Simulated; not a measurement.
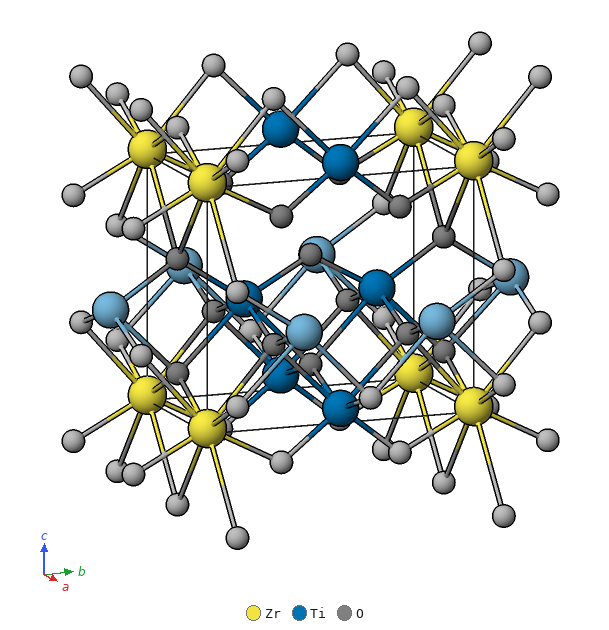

A ball-and-stick rendering, viewed slightly off an axis. The lines enclose the conventional unit cell; boundary atoms appear with their images. Outside the box, the atoms bonded to those within are drawn, in fainter colours.

ZrTi3O8, space group Pmm2 (No. 25), a = 3.704 Å, b = 6.334 Å, c = 5.584 Å, α = 90.00°, β = 90.00°, γ = 90.00°. Origin of the cell: a structure type filled with these elements by a generator (whether the compound takes this form wasn't checked). Earlier steps of the study, as a rule a relaxation of our own, may have changed the cell and positions, so they can lie some per cent off the listed ones. A calculation with the program used it as input.

This one geometry was computed with an electronic-structure code (DFT, plane waves, PAW) at five levels of theory: PBE with spin-orbit coupling, r2SCAN, PBE, HSE06 and PBE0. It was relaxed beforehand with r2SCAN.

### Which level gives the highest pressure at this volume, and what does that say about its equilibrium volume?

Highest: PBE with spin-orbit coupling (4.7 GPa) and PBE (4.7 GPa), which points to the largest equilibrium volume. Lowest, with the smallest volume: HSE06 (-2.5 GPa) and PBE0 (-2.6 GPa). Levels within 0.5 GPa of each other can't be told apart.

### How does the band gap change with the level of theory?

PBE with spin-orbit coupling: a gap of 2.81 eV, indirect; PBE: a gap of 2.81 eV, indirect; r2SCAN: a gap of 3.19 eV, indirect; HSE06: a gap of 4.36 eV, indirect; PBE0: a gap of 5.11 eV, indirect.

### Collect the results in a table.

| level | cutoff (eV) | k-mesh of the run's cell | gap (eV) | pressure (GPa) |
| --- | --- | --- | --- | --- |
| PBE with spin-orbit coupling | 420 | 8×4×6 | 2.81 | 4.7 |
| r2SCAN | 500 | 8×4×6 | 3.19 | 0.0 |
| PBE | 420 | 8×4×6 | 2.81 | 4.7 |
| HSE06 | 420 | 4×2×4 | 4.36 | -2.5 |
| PBE0 | 420 | 4×2×4 | 5.11 | -2.6 |

Gaps are taken on the k-mesh, the band path or extra points of each run.

Run times: 5 timed runs behind this (inputs of 12 atoms) needed 9.9 to 67 s of wall time each (median 28 s), on one NVIDIA H100 GPU, with 2 threads of AMD EPYC 7R13 (Zen 3). Among them: r2SCAN single point, 9.9 s; PBE band structure, 12 s; HSE06 single point, 64 s; PBE0 single point, 67 s. This isn't a like-for-like benchmark. The hosts were shared, and the program was a development build.
